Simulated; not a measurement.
# Geometry relaxation of Si$_{12}$H$_{4}$N$_{16}$O$_{3}$F$_{4}$ (part 1 of 4)

- system: Si$_{12}$H$_{4}$N$_{16}$O$_{3}$F$_{4}$ (slab, 39 atoms in the cell)
- method: DFT PBE+D3(BJ), scalar-relativistic, plane waves, PAW

The structure derives from an entry of the Crystallography Open Database. The run did not end well. The input holds or restrains some coordinates. It belongs to a series of runs on one base structure; here: 1 O3 a cell, tilted, over a bridge F-F site.

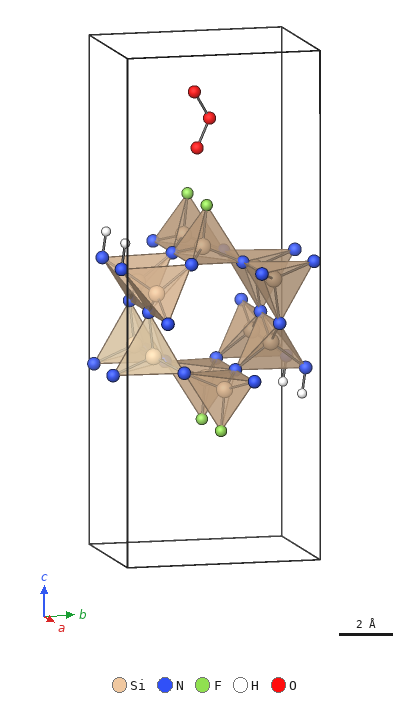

Figure 1. The input geometry (polyhedral view of the cell of the calculation, with the vacuum cut short, seen slightly off an axis; polyhedra are completed across the faces of the cell).

## Outcome

```tsv
quantity	value
outcome	stopped at the time limit
hardware	4 threads of AMD EPYC 7571, 32 GiB of memory available, shared host
wall time	33 min (CPU time 1.7 h)
peak memory	2.8 GiB
```

The run was cut off by its time limit, so the output is incomplete.

## Input file
```yaml
crystal:
  lattice:
    - [5.8226178725, 0.0, 0.0]
    - [0.0, 7.619238308, 0.0]
    - [0.0, 0.0, 28.8076573007]
  atoms:
    - { symbol: Si, position: [0.375, 0.5290403536, 0.33363345] }
    - { symbol: Si, position: [0.875, 0.5290403536, 0.33363345] }
    - { symbol: "N", position: [0.125, 0.0, 0.350333729] }
    - { symbol: "N", position: [0.625, 0.0, 0.350333729] }
    - { symbol: "N", position: [0.125, 0.6350876233, 0.3511100298] }
    - { symbol: "N", position: [0.625, 0.6350876233, 0.3511100298] }
    - { symbol: "N", position: [0.375, 0.3200857035, 0.3579551251] }
    - { symbol: "N", position: [0.875, 0.3200857035, 0.3579551251] }
    - { symbol: Si, position: [0.125, 0.2098373768, 0.3735071833] }
    - { symbol: Si, position: [0.625, 0.2098373768, 0.3735071833] }
    - { symbol: Si, position: [0.125, 0.8192029767, 0.3868106903] }
    - { symbol: Si, position: [0.625, 0.8192029767, 0.3868106903] }
    - { symbol: "N", position: [0.375, 0.8150019198, 0.4198393283] }
    - { symbol: "N", position: [0.875, 0.8150019198, 0.4198393283] }
    - { symbol: "N", position: [0.125, 0.1854014067, 0.4333997488] }
    - { symbol: "N", position: [0.625, 0.1854014067, 0.4333997488] }
    - { symbol: Si, position: [0.375, 0.1763730324, 0.4666300411] }
    - { symbol: Si, position: [0.875, 0.1763730324, 0.4666300411] }
    - { symbol: Si, position: [0.375, 0.7845809231, 0.4798161715] }
    - { symbol: Si, position: [0.875, 0.7845809231, 0.4798161715] }
    - { symbol: "N", position: [0.125, 0.6733692326, 0.4957646165] }
    - { symbol: "N", position: [0.625, 0.6733692326, 0.4957646165] }
    - { symbol: "N", position: [0.375, 0.3575424165, 0.5038058952] }
    - { symbol: "N", position: [0.875, 0.3575424165, 0.5038058952] }
    - { symbol: "N", position: [0.375, -0.0061730226, 0.5013838799] }
    - { symbol: "N", position: [0.875, -0.0061730226, 0.5013838799] }
    - { symbol: Si, position: [0.125, 0.4649167402, 0.5191586348] }
    - { symbol: Si, position: [0.625, 0.4649167402, 0.5191586348] }
    - { symbol: F, position: [0.375, 0.5107529673, 0.278262003] }
    - { symbol: F, position: [0.875, 0.5107529673, 0.278262003] }
    - { symbol: H, position: [0.125, 0.981308224, 0.3155038918] }
    - { symbol: H, position: [0.625, 0.981308224, 0.3155038918] }
    - { symbol: H, position: [0.375, 0.0132025489, 0.5362534598] }
    - { symbol: H, position: [0.875, 0.0132025489, 0.5362534598] }
    - { symbol: F, position: [0.125, 0.4861049851, 0.5745670694] }
    - { symbol: F, position: [0.625, 0.4861049851, 0.5745670694] }
    - { symbol: O, position: [0.4215645212, 0.4626564248, 0.7208510922] }
    - { symbol: O, position: [0.3579167622, 0.5540372484, 0.6823925675] }
    - { symbol: O, position: [0.375, 0.4861049851, 0.643645925] }
basis:
  ecutwfc: 420
kpoints:
  mp_grid: { grid: [3, 2, 1] }
hamiltonian:
  xc: pbe
  dispersion: d3bj
scf:
  occupations: { method: gaussian, width: 0.05 }
output:
  forces: true
  eigenvalues: true
  write_density: true
  write_potential: true
  elf: true
  volumetric_format: npy
relax:
  adjacent_minimum: "off"
  f_tol: 0.04
  max_steps: 100
  constraints: [{ sites: [0, 1, 2, 3, 4, 5, 6, 7, 8, 9, 10, 11, 12, 13] }]
efield:
  axis: 3
  dipole_correction: true
  ramp_width: 0.04
```

Command:
```bash
dft run input.yaml --threads 4 --pin off --max-ram 10240MiB --backend cpu --events-out ev --progress --plain --runs-dir out
```

## The program's output
```
Engine: dft, x86_64-unknown-linux-gnu
Pseudopotentials: kind: paw
Pseudopotential: Si, paw, valence charge 4, recommended cutoff 420 eV (normal), Si.paw
Pseudopotential: N, paw, valence charge 5, recommended cutoff 420 eV (normal), N.paw
Pseudopotential: F, paw, valence charge 7, recommended cutoff 420 eV (normal), F.paw
Pseudopotential: H, paw, valence charge 1, recommended cutoff 420 eV (normal), H.paw
Pseudopotential: O, paw, valence charge 6, recommended cutoff 420 eV (normal), O.paw
Functional definition: PBE
  parameter kappa = 0.804
  parameter beta = 0.06672455060314922
  exchange = pbe_x(kappa = kappa, mu = beta*pi^2/3)
  correlation = pbe_c(beta = beta)
Crystal: 39 atoms, lattice volume = 1278.020 Å³
Basis set: ecut = 420 eV, 24967 PW (Γ), exchange–correlation on 80×108×400 points (8 copies of the dense FFT grid, shifted against one another)
Bands: 128, of which v1, the nominal top of the filled ones, is band 89 counted from 1 (88 counted from 0)
Symmetry: 1 space group operations
Space group: P1 (ITA 1), of the structure as read, at distance tolerance 1.1e-4 Å
k-points: 4 of 6 (time reversal used)
Non-local potential: Si, projectors of the file, l = 0: 2, l = 1: 2, l = 2: 2
Non-local potential: N, projectors of the file, l = 0: 2, l = 1: 2, l = 2: 1
Non-local potential: F, projectors of the file, l = 0: 2, l = 1: 2, l = 2: 1
Non-local potential: H, projectors of the file, l = 0: 2, l = 1: 1
Non-local potential: O, projectors of the file, l = 0: 2, l = 1: 2, l = 2: 1
PAW form: soft (Blöchl's): semilocal exchange-correlation on the pseudo side does not see the compensation charge
PAW one-centre angular grid: Si, 110 points (default); XC on 64 Gauss nodes
PAW one-centre angular grid: N, 110 points (default); XC on 64 Gauss nodes
PAW one-centre angular grid: F, 110 points (default); XC on 64 Gauss nodes
PAW one-centre angular grid: H, 110 points (default); XC on 64 Gauss nodes
PAW one-centre angular grid: O, 110 points (default); XC on 64 Gauss nodes
Initial density: superposition of atomic densities (neutral atoms: chi_scale 0, normalization atom), corrected by the library's trained network
Initial wavefunctions: pseudopotential atomic-orbital guess
Functional: x = pbe(κ = 0.804, μ = 0.2195149727645171), c = pbe(β = 0.06672455060314922)
SCF iter   1: F=—  HF=-18803.166368 eV  |F-HF|=—  |Δ(HF+E_count)|=         —  Δρ=1.20e-2  dr2=8.75e0  ethr=1.77e-3  p=-0.121 e·Å  D=-1.71e-2 V/Å  ΔV_dip=0.49 eV  dr2_dipole=3.10e0  V_vac-E_F(+/−)=5.98/5.49 eV  ⟨swp⟩=8.2  Hψ=2866  notcnv=0  defer=27
efield: sawtooth ramp at fractional position 0.9796 (placed from the atoms, in the widest stretch of the axis that holds none; the zero of the levels goes with the place), width 0.0400; the density the first Hamiltonian is built on has a dipole p = -0.121 e·Å; the dipole correction subtracts the counter field D = -1.71e-2 V/Å, which shifts the + side's vacuum level by +0.49 eV against the − side's; the planar-averaged density in the ramp window peaks in size at 5.2e-6 e/Å³
preconditioner: auto → LDOS  [metal: Δε(μ)=0.051 eV  Ē_g=13.539 eV  σ=0.050 eV  W_gap=0.49  n_scr=152 (ndim 8)  ℏωp=13.5 eV  f_vac=0.651  D(μ)=24.01/eV (n_scr^D=130)  β→1.0]
SCF iter   2: F=—  HF=-18803.090392 eV  |F-HF|=—  |Δ(HF+E_count)|=   7.60e-2  Δρ=8.34e-3  dr2=1.58e0  ethr=1.77e-3  p=-0.345 e·Å  D=-4.88e-2 V/Å  ΔV_dip=1.41 eV  dr2_dipole=5.55e-2  V_vac-E_F(+/−)=6.15/4.75 eV  ⟨swp⟩=3.0  Hψ=776  notcnv=0  defer=130
preconditioner: auto → Resta (q_TF=auto, 1.964 Å⁻¹)  ε∞=2.0  [insulator: Δε(μ)=0.296 eV  Ē_g=13.548 eV  σ=0.050 eV  W_gap=1.00  n_scr=152 (ndim 8)  ℏωp=13.5 eV  f_vac=0.650  D(μ)=0.00/eV (n_scr^D=0)  ε∞_Penn≈2.0  vacuum switching on, ρ_ref=1.3e-2 e/Å³  β→0.5]
SCF iter   3: F=—  HF=-18803.207888 eV  |F-HF|=—  |Δ(HF+E_count)|=   1.17e-1  Δρ=1.11e-2  dr2=2.23e0  ethr=8.89e-4  p=-0.743 e·Å  D=-1.05e-1 V/Å  ΔV_dip=3.03 eV  dr2_dipole=3.27e-1  V_vac-E_F(+/−)=6.72/3.69 eV  ⟨swp⟩=4.0  Hψ=901  notcnv=0  defer=128
SCF iter   4: F=—  HF=-18803.079134 eV  |F-HF|=—  |Δ(HF+E_count)|=   1.29e-1  Δρ=7.97e-3  dr2=1.13e0  ethr=8.89e-4  p=-0.588 e·Å  D=-8.33e-2 V/Å  ΔV_dip=2.40 eV  dr2_dipole=4.08e-2  V_vac-E_F(+/−)=6.76/4.36 eV  ⟨swp⟩=3.0  Hψ=909  notcnv=0  defer=129
SCF iter   5: F=—  HF=-18802.992594 eV  |F-HF|=—  |Δ(HF+E_count)|=   8.65e-2  Δρ=3.27e-3  dr2=2.43e-1  ethr=6.36e-4  p=-0.606 e·Å  D=-8.58e-2 V/Å  ΔV_dip=2.47 eV  dr2_dipole=7.42e-2  V_vac-E_F(+/−)=6.86/4.39 eV  ⟨swp⟩=2.2  Hψ=626  notcnv=0  defer=130
SCF iter   6: F=—  HF=-18802.928512 eV  |F-HF|=—  |Δ(HF+E_count)|=   6.41e-2  Δρ=2.63e-3  dr2=1.04e-1  ethr=1.36e-4  p=-0.425 e·Å  D=-6.02e-2 V/Å  ΔV_dip=1.73 eV  dr2_dipole=1.81e-2  V_vac-E_F(+/−)=6.86/5.13 eV  ⟨swp⟩=3.8  Hψ=940  notcnv=0  defer=130
SCF iter   7: F=—  HF=-18802.907795 eV  |F-HF|=—  |Δ(HF+E_count)|=   2.07e-2  Δρ=1.29e-3  dr2=4.16e-2  ethr=5.82e-5  p=-0.382 e·Å  D=-5.41e-2 V/Å  ΔV_dip=1.56 eV  dr2_dipole=1.36e-2  V_vac-E_F(+/−)=6.78/5.22 eV  ⟨swp⟩=2.0  Hψ=952  notcnv=0  defer=130
SCF iter   8: F=—  HF=-18802.891806 eV  |F-HF|=—  |Δ(HF+E_count)|=   1.60e-2  Δρ=6.39e-4  dr2=1.35e-2  ethr=2.34e-5  p=-0.290 e·Å  D=-4.11e-2 V/Å  ΔV_dip=1.18 eV  dr2_dipole=3.96e-3  V_vac-E_F(+/−)=6.62/5.44 eV  ⟨swp⟩=2.0  Hψ=660  notcnv=0  defer=130
SCF iter   9: F=—  HF=-18802.887042 eV  |F-HF|=—  |Δ(HF+E_count)|=   4.76e-3  Δρ=3.80e-4  dr2=5.61e-3  ethr=7.59e-6  p=-0.251 e·Å  D=-3.56e-2 V/Å  ΔV_dip=1.02 eV  dr2_dipole=1.77e-3  V_vac-E_F(+/−)=6.56/5.53 eV  ⟨swp⟩=2.2  Hψ=636  notcnv=0  defer=130
SCF iter  10: F=—  HF=-18802.884732 eV  |F-HF|=—  |Δ(HF+E_count)|=   2.31e-3  Δρ=7.03e-4  dr2=2.05e-2  ethr=3.15e-6  p=-0.181 e·Å  D=-2.56e-2 V/Å  ΔV_dip=0.74 eV  dr2_dipole=7.32e-3  V_vac-E_F(+/−)=6.43/5.70 eV  ⟨swp⟩=2.0  Hψ=751  notcnv=0  defer=130  recentre
SCF iter  11: F=—  HF=-18802.885523 eV  |F-HF|=—  |Δ(HF+E_count)|=   7.91e-4  Δρ=2.49e-4  dr2=2.78e-3  ethr=3.15e-6  p=-0.232 e·Å  D=-3.29e-2 V/Å  ΔV_dip=0.95 eV  dr2_dipole=9.86e-4  V_vac-E_F(+/−)=6.53/5.58 eV  ⟨swp⟩=2.8  Hψ=896  notcnv=0  defer=121
SCF iter  12: F=—  HF=-18802.884697 eV  |F-HF|=—  |Δ(HF+E_count)|=   8.26e-4  Δρ=1.69e-4  dr2=1.40e-3  ethr=1.56e-6  p=-0.217 e·Å  D=-3.08e-2 V/Å  ΔV_dip=0.89 eV  dr2_dipole=5.19e-4  V_vac-E_F(+/−)=6.50/5.61 eV  ⟨swp⟩=1.8  Hψ=394  notcnv=0  defer=121
SCF iter  13: F=—  HF=-18802.884351 eV  |F-HF|=—  |Δ(HF+E_count)|=   3.46e-4  Δρ=1.33e-4  dr2=7.86e-4  ethr=7.85e-7  p=-0.208 e·Å  D=-2.95e-2 V/Å  ΔV_dip=0.85 eV  dr2_dipole=2.78e-4  V_vac-E_F(+/−)=6.48/5.63 eV  ⟨swp⟩=1.0  Hψ=422  notcnv=0  defer=121
SCF iter  14: F=—  HF=-18802.884053 eV  |F-HF|=—  |Δ(HF+E_count)|=   2.98e-4  Δρ=1.29e-5  dr2=3.80e-6  ethr=4.41e-7  p=-0.194 e·Å  D=-2.74e-2 V/Å  ΔV_dip=0.79 eV  dr2_dipole=3.04e-7  V_vac-E_F(+/−)=6.45/5.66 eV  ⟨swp⟩=2.0  Hψ=699  notcnv=0  defer=121
SCF iter  15: F=—  HF=-18802.884389 eV  |F-HF|=—  |Δ(HF+E_count)|=   3.36e-4  Δρ=3.43e-4  dr2=5.41e-3  ethr=2.14e-9  p=-0.184 e·Å  D=-2.60e-2 V/Å  ΔV_dip=0.75 eV  dr2_dipole=1.99e-3  V_vac-E_F(+/−)=6.44/5.69 eV  ⟨swp⟩=31.0  Hψ=7179  notcnv=0
SCF iter  16: F=—  HF=-18802.884143 eV  |F-HF|=—  |Δ(HF+E_count)|=   2.46e-4  Δρ=8.05e-5  dr2=3.03e-4  ethr=2.14e-9  p=-0.201 e·Å  D=-2.84e-2 V/Å  ΔV_dip=0.82 eV  dr2_dipole=1.12e-4  V_vac-E_F(+/−)=6.47/5.65 eV  ⟨swp⟩=4.2  Hψ=1474  notcnv=0
SCF iter  17: F=-18802.884043 eV  HF=-18802.884059 eV  |F-HF|=1.57e-5  |Δ(HF+E_count)|=   8.43e-5  Δρ=1.79e-5  dr2=1.24e-5  ethr=2.14e-9  p=-0.194 e·Å  D=-2.75e-2 V/Å  ΔV_dip=0.79 eV  dr2_dipole=3.82e-6  V_vac-E_F(+/−)=6.46/5.66 eV  ⟨swp⟩=18.5  Hψ=5133  notcnv=0
SCF 1 converged in 17 iterations: F = -18802.884043 eV  dr2 = 1.24e-5
  greatest PAW one-centre occupation: 0.933 electrons in one spin orbital (limit 2), on the F atom at site 34 (counted from 0), in its partial waves of l = 0
relax step   1: F+E_penalty+E_count = -18802.88404280 eV  Δ(F+E_penalty+E_count) = +0.000e0 eV  max|allowed force component| = 2.306e0 eV/Å  Δτ_max = 0.0000 Å  (17 SCF iters, dr2 threshold 4.00e-5 eV, accepted)
Initial density: handed on by an earlier stage of this run
Initial wavefunctions: those handed on with the density
iter 1 solved again at ethr=1.11e-3 eV; its pass at ethr=3.10e-3 eV (dr2=1.98e0 eV) is discarded
```
